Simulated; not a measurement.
# linear K chain: one bond drawn out, part 2 of 4

Wanted: the passage from contact to tunnelling in a linear K chain.

DFT PBE, plane waves, PAW; relaxation of a chain's period (the session's first sound run).

So far. Step 2 (Relaxing the period): The cell's length comes to 4.226 Å with no moment.

### 3. Bands of the perfect wire

This step: DFT PBE, plane waves, PAW; channels and complex bands of a perfect chain.

At the relaxed period the Bloch states of the perfect chain are found at each energy: those that move forward count the open channels, and those that decay describe how a disturbance dies away inside the wire itself. An energy step of 0.035 eV is under the 0.039 eV that the program asks for its thermal average at 300 K.

input.yaml reads:

```yaml
crystal:
  lattice:
    - [12.0, 0.0, 0.0]
    - [0.0, 12.0, 0.0]
    - [0.0, 0.0, 4.2258564536]
  atoms:
    - { symbol: K, position: [0.5, 0.5, 0.0] }
kpoints:
  mp_grid: { grid: [1, 1, 19] }
scf:
  occupations: { method: fermi_dirac, width: 0.05 }
hamiltonian:
  xc: pbe
output:
  transmission:
    e_range: [-2, 2]
    de: 0.035
    kmesh: [1, 1]
    reduced_basis: true
    leads: [[0, 0]]
```

On the command line:

```bash
$ dft run input.yaml --threads 8 --pin off --max-ram 16384MiB --backend cpu --events-out ev --progress --plain --runs-dir out
```

Numbers of over 12 decimals in the logs are rounded to 6 here.

The program printed:

```text
[...]
Crystal: 1 atoms, lattice volume = 608.523 Å³
Basis set: ecut = 420 eV, 11871 PW (Γ)
Bands: 9, of which v1, the nominal top of the filled ones, is band 5 counted from 1 (4 counted from 0)
Symmetry: 16 space group operations
[...]
k-points: 10 of 19
[...]
SCF iter   1: F=—  HF=-1537.306396 eV  |F-HF|=—  |Δ(HF+E_count)|=         —  Δρ=2.48e-4  dr2=1.59e-3  ethr=1.77e-3  ⟨swp⟩=7.3  Hψ=834  notcnv=0
[...]
SCF iter   6: F=-1537.308103 eV  HF=-1537.308103 eV  |F-HF|=3.43e-9  |Δ(HF+E_count)|=   3.85e-8  Δρ=5.25e-7  dr2=3.68e-9  ethr=1.11e-9  ⟨swp⟩=4.6  Hψ=404  notcnv=0
SCF 1 converged in 6 iterations: F = -1537.308103 eV  dr2 = 3.68e-9
[...]
transmission: 6 of 36 steps passed
transmission: 12 of 36 steps passed
[...]
transmission: 36 of 36 steps passed
SCF converged after 6 iterations
Free energy (F): -1537.308103 eV
[...]
Internal energy: -1537.300712 eV  (E = F + TS)
E sigma→0 (E₀):  -1537.304407 eV
Entropy (-TS):   -0.007391 eV (-7.391 meV/atom)
Fermi energy:    -1.901034 eV
[...]
--- Band table (eV; the first three rows and the last of 10) ---
[...]
--- Transmission ---
  basis      : 1265 plane waves across, 6 finite elements along
  points     : 1, standing for a mesh of 1 x 1
  filling    : by the input's occupations and mesh, since the crystals that have channels conduct as metals do. If one of these is a semiconductor, that mesh has misplaced its level
  energies   : 115 from -2.000000 to 1.990000 eV about the Fermi level, 0.035000 eV apart; the leads are filled to 0.000000 eV, and channels, transmission and decay are at -0.005000 eV
  crystal 0  : K1, at the sites [0, 0], period 4.2259 Å: whole cells are its period
    offset         : up to 0.0000 Å between an atom of the period and one for which it stands
    filled         : 14.1 meV over the level at which it is neutral
    channels       : 1.000000e0 a spin
    conductance    : 5.3806e13 S/m² at 300 K; may be off by some 0.0 % by where its bands' edges are placed, 0.0 % from the distance to neutral
```

It took 29 s on 8 threads of Arm Neoverse V2, shared host; peak memory 1.4 GiB; 2.6 min of CPU time.

In the SCF lines HF is the Harris–Foulkes energy and dr2 the Hartree energy of the density residual, in eV; the loop may stop once dr2 is under the threshold and the program's other checks hold. Hψ counts applications of the Hamiltonian.

This step gave:

```
energy at zero smearing                                  : -1537.3044 eV
channels at the energy nearest the Fermi level, one spin : 1
conductance of the lead as this run defines it           : 1.0000 G₀
band gap                                                 : 0 eV
```

Open channels of the lead, one spin against energy, zero at the Fermi level:

```
energy (eV)  open channels of the lead, one spin
     -0.810                                    0
     -0.600                                    1
     -0.390                                    1
     -0.215                                    1
     -0.005                                    1
      0.205                                    1
      0.415                                    1
      0.590                                    1
      0.800                                    1
      1.010                                    1
      1.185                                    1
      1.395                                    3
      1.605                                    2
      1.815                                    3
```

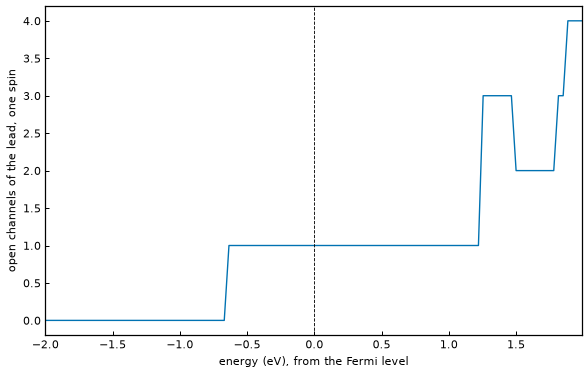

Open channels of the lead, one spin, plotted against energy.

The slowest values at each energy, most degenerate partners merged, listed up to 1.5 1/Å. The Im kz of the slowest decaying states by energy, zero at the Fermi level:

```
energy (eV)  decay 1 (Å⁻¹)  decay 2 (Å⁻¹)  decay 3 (Å⁻¹)  decay 4 (Å⁻¹)
    -2.0000          0.519          0.929          0.988           1.05
    -1.7550          0.473          0.899          0.952           1.02
    -1.5100          0.422          0.868          0.914          0.983
    -1.2650          0.361          0.836          0.875          0.950
    -0.9850          0.271          0.799          0.828          0.910
    -0.7400          0.149          0.765          0.783          0.874
    -0.4950          0.729          0.736          0.836          0.903
    -0.2500          0.685          0.691          0.796          0.866
    -0.0050          0.630          0.652          0.754          0.828
     0.2400          0.568          0.609          0.710          0.787
     0.4850          0.497          0.563          0.662          0.744
     0.7650          0.400          0.504          0.604          0.691
     1.0100          0.284          0.446          0.547          0.642
     1.2550          0.378          0.483          0.588          0.664
     1.5000         0.0185          0.294          0.410          0.528
     1.7450         0.0227          0.168          0.320          0.460
```

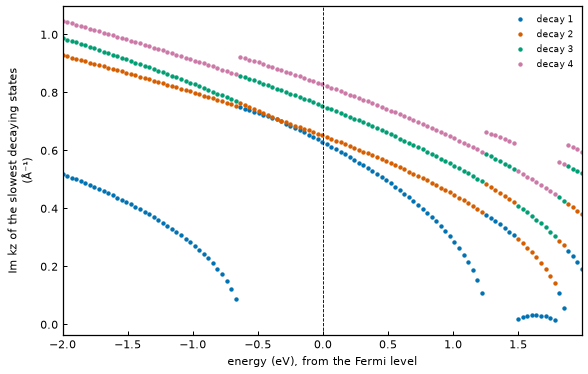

Im kz of the slowest decaying states, plotted against energy.

By hand: the program gives 5.3806 × 10^13 S/m² over the cell's cross-section of 144.00 Å² = 1.440 × 10^-18 m², so one cell conducts 7.748 × 10^-5 S. Divided by G0 = 2e²/h = 7.748 × 10^-5 S this is 1.00 G0, a resistance of 12.9 kΩ.

At the computed energy nearest the Fermi level there are 1 channel a spin, and the thermal average gives 1.000 G₀.

### 4. Transmission, stretch of the bond -0.2 Å

This step: DFT PBE, plane waves, PAW; transmission of a junction in a chain.

System of this step: linear K chain. The cell holds 12 atoms: 12 K. Its edges and angles: a = 12.000 Å, b = 12.000 Å, c = 50.510 Å, α = 90.0°, β = 90.0°, γ = 90.0°. Vacuum lies along a and b. The structure's axis is c.

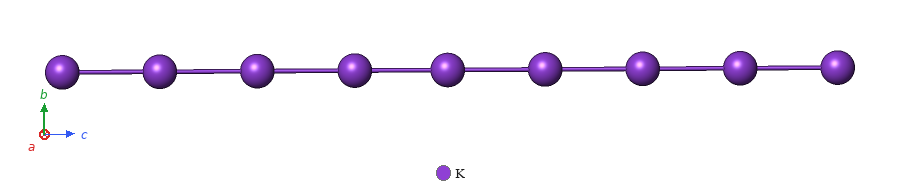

The cell of this step (potassium purple). Drawn is a stretch of 34 Å of the 51 Å that the cell measures along c, seen along the normal of the bc plane.

The cell is now read as a scatterer between two semi-infinite leads, named by two sites one period apart. The scattering states in its self-consistent potential are matched to the leads' states at each energy. One point across is taken, as for a wire in vacuum.

input.yaml reads:

```yaml
crystal:
  lattice:
    - [12.0, 0.0, 0.0]
    - [0.0, 12.0, 0.0]
    - [0.0, 0.0, 50.5102774438]
  atoms:
    - { symbol: K, position: [0.5, 0.5, 0.0] }
    - { symbol: K, position: [0.5, 0.5, 0.083663299] }
    - { symbol: K, position: [0.5, 0.5, 0.167326598] }
    - { symbol: K, position: [0.5, 0.5, 0.250989898] }
    - { symbol: K, position: [0.5, 0.5, 0.334653197] }
    - { symbol: K, position: [0.5, 0.5, 0.418316496] }
    - { symbol: K, position: [0.5, 0.5, 0.498020205] }
    - { symbol: K, position: [0.5, 0.5, 0.581683504] }
    - { symbol: K, position: [0.5, 0.5, 0.665346803] }
    - { symbol: K, position: [0.5, 0.5, 0.749010102] }
    - { symbol: K, position: [0.5, 0.5, 0.832673402] }
    - { symbol: K, position: [0.5, 0.5, 0.916336701] }
kpoints:
  mp_grid: { grid: [1, 1, 3] }
scf:
  occupations: { method: fermi_dirac, width: 0.05 }
hamiltonian:
  xc: pbe
output:
  transmission:
    e_range: [-2, 2]
    de: 0.035
    kmesh: [1, 1]
    reduced_basis: true
    leads: [[11, 0]]
  dos: { projected: true, e_range: [-4, 3] }
  write_potential: true
  write_density: true
  volumetric_format: npy
```

The program printed:

```text
[...]
Crystal: 12 atoms, lattice volume = 7273.480 Å³
Basis set: ecut = 420 eV, 142081 PW (Γ)
Bands: 66, of which v1, the nominal top of the filled ones, is band 54 counted from 1 (53 counted from 0)
Symmetry: 16 space group operations
[...]
k-points: 2 of 3
[...]
SCF iter   1: F=—  HF=-18447.673973 eV  |F-HF|=—  |Δ(HF+E_count)|=         —  Δρ=2.14e-4  dr2=1.10e-2  ethr=1.77e-3  ⟨swp⟩=11.5  Hψ=550  notcnv=0
[...]
SCF iter   7: F=-18447.691199 eV  HF=-18447.691199 eV  |F-HF|=2.90e-8  |Δ(HF+E_count)|=   2.42e-7  Δρ=5.19e-7  dr2=3.74e-8  ethr=9.26e-11  ⟨swp⟩=79.0  Hψ=807  notcnv=0
SCF 1 converged in 7 iterations: F = -18447.691199 eV  dr2 = 3.74e-8
[...]
transmission: 63 of 378 steps passed
transmission: 126 of 378 steps passed
[...]
transmission: 378 of 378 steps passed
WARN: The output density's exchange-correlation potential varies sharply where the density is thin. Do not read a vacuum level from v_tot or v_xc, or from such a field of the output density. On a cell that repeats whose density bears no net charge and no dipole along the vacuum's axis use v_es (v_loc + v_h of the components); under efield.dipole_correction with no amplitude use v_es + v_field, which holds any externa [...]
SCF converged after 7 iterations
Free energy (F): -18447.691199 eV
[...]
Internal energy: -18447.608151 eV  (E = F + TS)
E sigma→0 (E₀):  -18447.649675 eV
Entropy (-TS):   -0.083048 eV (-6.921 meV/atom)
Fermi energy:    -1.910095 eV
[...]
--- Band table (eV) ---
  k-point 0: bands = [... 50 lower, -2.4621, -2.2589, -2.2510, -1.9157, -1.9102, -1.4585, -1.4537, -0.9075, ... 8 higher]
  k-point 1: bands = [... 50 lower, -2.4117, -2.3405, -2.1548, -2.0405, -1.7726, -1.6199, -1.2818, -1.0981, ... 8 higher]
--- Transmission ---
  basis      : 1265 plane waves across, 63 finite elements along
  points     : 1, standing for a mesh of 1 x 1
[...]
crystal 0  : K1, at the sites [11, 0], period 4.2259 Å, over 50.71 Å; its Hamiltonian steps by up to 0.3 meV
[...]
filled         : 2.2 meV over the level at which it is neutral
    channels       : 1.000000e0 a spin
[...]
junction   : crystal 0 to crystal 0, -2.11 to 44.17 Å
    transmission   : 9.981529e-1 a spin
    error estimate : 2.607271e-4 a spin from the reduction of the transverse basis, at the most 3.480287e-3 at 1.955000 eV
    conductance    : 5.3705e13 S/m² at 300 K (5.3705e13 on every other energy)
    error estimate : 0.0 % from the energy spacing and 0.0 % from band edges of the leads and from resonances (wavevectors taken as independent; lower de), 0.0 % from the reduction of the transverse basis, 0.0 % from the steps of its leads' Hamiltonians or their offsets (lay more layers), 0.0 % from the distance to neutral
    resistance     : 3.5197e-5 Ω µm² beyond half of each lead's own
```

It took 2.5 min on 8 threads; peak memory 5.8 GiB.

Numbers from this step:

| Quantity | Value |
| --- | --- |
| energy at zero smearing | -18447.6497 eV |
| transmission at the energy nearest the Fermi level, one spin | 0.9982 |
| step of the lead's Hamiltonian | 0.3 meV |
| conductance of the junction | 0.9981 G₀ |

Table of transmission, one spin by energy, zero at the Fermi level:

```
energy (eV)  transmission, one spin
     -2.000                       0
     -1.790                       0
     -1.615                       0
     -1.405                       0
     -1.195                       0
     -0.985                       0
     -0.810                       0
     -0.600                   0.867
     -0.390                   0.990
     -0.215                   0.996
     -0.005                   0.998
      0.205                   0.998
      0.415                   0.999
      0.590                   1.000
      0.800                   1.000
      1.010                   1.000
      1.185                   0.999
      1.395                    2.95
      1.430                    2.95
      1.605                    1.98
      1.815                    2.80
```

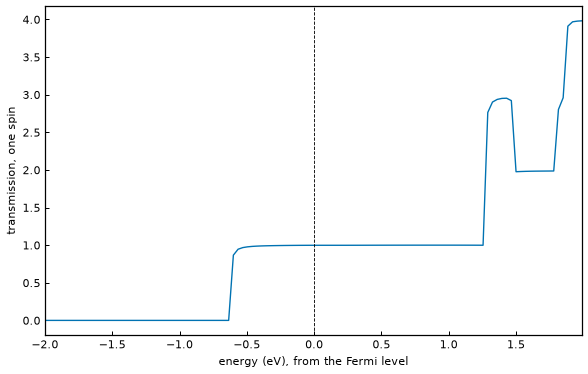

Transmission, one spin, plotted against energy.

Table of open channels of the lead, one spin by energy, zero at the Fermi level:

```
energy (eV)  open channels of the lead, one spin
    -0.7400                                    0
    -0.4950                                    1
    -0.2500                                    1
    -0.0050                                    1
     0.2400                                    1
     0.4850                                    1
     0.7650                                    1
     1.0100                                    1
     1.2550                                    1
     1.5000                                    2
     1.7450                                    2
```

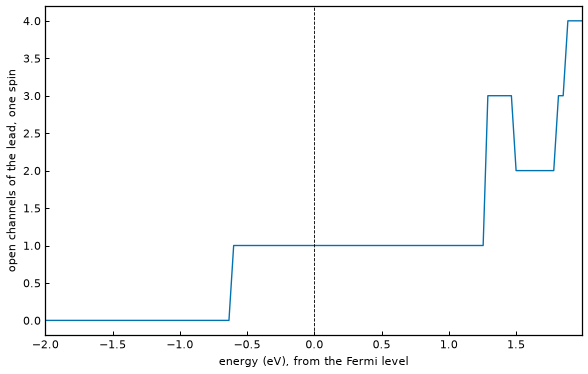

Open channels of the lead, one spin, plotted against energy.

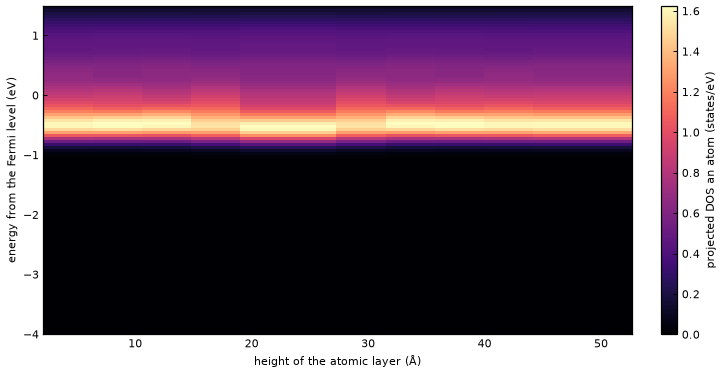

Projected DOS an atom over height of the atomic layer and energy from the Fermi level. Layers: K K K K K K K K K K K K (hydrogen named only where alone); broadened by a Gaussian of 0.15 eV, since few k-points sample the long cell.

By hand: the program gives 5.3705 × 10^13 S/m² over the cell's cross-section of 144.00 Å² = 1.440 × 10^-18 m², so one cell conducts 7.734 × 10^-5 S. Divided by G0 = 2e²/h = 7.748 × 10^-5 S this is 0.998 G0, a resistance of 12.9 kΩ.

The conductance is 0.998 G₀, with 1 channel a spin open in the lead. The lead's Hamiltonian steps by 0.3 meV, which the program lets pass, though it counts in the error estimate.

### 5. Transmission between the leads, stretch of the bond 0.3 Å

The bond is now opened by 0.3 Å, the other bonds kept.

The cell differs from the one that the last finished run ended in (c 50.510 → 51.010 Å).

input.yaml, the sections that differ from step 4:

```yaml
crystal:
  lattice:
    - [12.0, 0.0, 0.0]
    - [0.0, 12.0, 0.0]
    - [0.0, 0.0, 51.0102774438]
  atoms:
    - { symbol: K, position: [0.5, 0.5, 0.0] }
    - { symbol: K, position: [0.5, 0.5, 0.082843236] }
    - { symbol: K, position: [0.5, 0.5, 0.165686472] }
    - { symbol: K, position: [0.5, 0.5, 0.248529708] }
    - { symbol: K, position: [0.5, 0.5, 0.331372944] }
    - { symbol: K, position: [0.5, 0.5, 0.41421618] }
    - { symbol: K, position: [0.5, 0.5, 0.502940584] }
    - { symbol: K, position: [0.5, 0.5, 0.58578382] }
    - { symbol: K, position: [0.5, 0.5, 0.668627056] }
    - { symbol: K, position: [0.5, 0.5, 0.751470292] }
    - { symbol: K, position: [0.5, 0.5, 0.834313528] }
    - { symbol: K, position: [0.5, 0.5, 0.917156764] }
# kpoints, scf, hamiltonian, output: as in step 4
```

The program printed:

```text
[...]
Crystal: 12 atoms, lattice volume = 7345.480 Å³
Basis set: ecut = 420 eV, 143579 PW (Γ)
Bands: 66, of which v1, the nominal top of the filled ones, is band 54 counted from 1 (53 counted from 0)
Symmetry: 16 space group operations
[...]
k-points: 2 of 3
[...]
SCF iter   1: F=—  HF=-18447.670067 eV  |F-HF|=—  |Δ(HF+E_count)|=         —  Δρ=2.17e-4  dr2=1.43e-2  ethr=1.77e-3  ⟨swp⟩=14.5  Hψ=579  notcnv=0
[...]
SCF iter   7: F=-18447.688936 eV  HF=-18447.688936 eV  |F-HF|=5.71e-8  |Δ(HF+E_count)|=   1.31e-7  Δρ=7.06e-7  dr2=7.65e-8  ethr=9.26e-11  ⟨swp⟩=57.5  Hψ=862  notcnv=0
SCF 1 converged in 7 iterations: F = -18447.688936 eV  dr2 = 7.65e-8
[...]
transmission: 64 of 384 steps passed
transmission: 128 of 384 steps passed
[...]
transmission: 384 of 384 steps passed
[...]
SCF converged after 7 iterations
Free energy (F): -18447.688936 eV
[...]
Internal energy: -18447.604199 eV  (E = F + TS)
E sigma→0 (E₀):  -18447.646567 eV
Entropy (-TS):   -0.084736 eV (-7.061 meV/atom)
Fermi energy:    -1.916428 eV
[...]
--- Band table (eV) ---
  k-point 0: bands = [... 50 lower, -2.4548, -2.2605, -2.2479, -1.9241, -1.9147, -1.4761, -1.4669, -0.9328, ... 8 higher]
  k-point 1: bands = [... 50 lower, -2.4078, -2.3377, -2.1563, -2.0442, -1.7819, -1.6321, -1.3004, -1.1201, ... 8 higher]
--- Transmission ---
  basis      : 1265 plane waves across, 64 finite elements along
  points     : 1, standing for a mesh of 1 x 1
[...]
filled         : 2.0 meV over the level at which it is neutral
    channels       : 1.000000e0 a spin
[...]
junction   : crystal 0 to crystal 0, -2.11 to 44.67 Å
    transmission   : 9.943856e-1 a spin
[...]
conductance    : 5.3498e13 S/m² at 300 K (5.3497e13 on every other energy)
[...]
resistance     : 1.0754e-4 Ω µm² beyond half of each lead's own
```

Wall time 2.6 min (8 threads); peak memory 5.9 GiB; 9.4 min of CPU time.

This step gave:

| Item | Value |
| --- | --- |
| energy at zero smearing | -18447.6466 eV |
| transmission at the energy nearest the Fermi level, one spin | 0.9944 |
| step of the lead's Hamiltonian | 0.4 meV |
| conductance of the junction | 0.9943 G₀ |

The transmission, one spin by energy, zero at the Fermi level:

```
energy (eV)  transmission, one spin
    -2.0000                       0
    -1.7550                       0
    -1.5100                       0
    -1.2650                       0
    -0.9850                       0
    -0.7400                       0
    -0.4950                   0.942
    -0.2500                   0.986
    -0.0050                   0.994
     0.2400                   0.994
     0.4850                   0.997
     0.7650                   0.999
     1.0100                   1.000
     1.2550                   0.998
     1.4300                    2.91
     1.5000                    1.95
     1.7450                    1.97
```

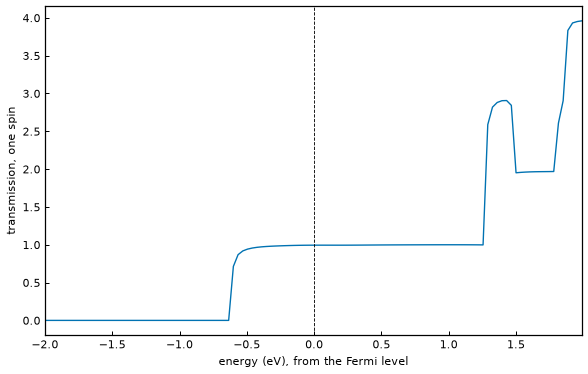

Transmission, one spin, plotted against energy.

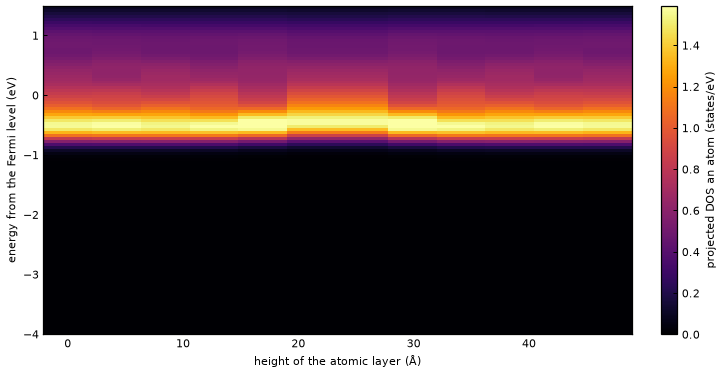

Projected DOS an atom over height of the atomic layer and energy from the Fermi level. Layers: K K K K K K K K K K K K (hydrogen named only where alone); broadened by a Gaussian of 0.15 eV, since few k-points sample the long cell.

The conductance is 0.994 G₀, with 1 channel a spin open in the lead. The conductance is 1.00 times that of the last run that gave one. The lead's Hamiltonian steps by 0.4 meV, which the program lets pass, though it counts in the error estimate.

(Continued in part 3 of 4.)

[Logs are printed without paths, hosts, clocks, repeated set-up lines and the standing remarks that a program may print on its own settings, such as how far it seeks lower states.]

[Hosts, paths, dates, database ids (printed as entryN), source tags and the programs' standing remarks are cut or masked in the printed files.]
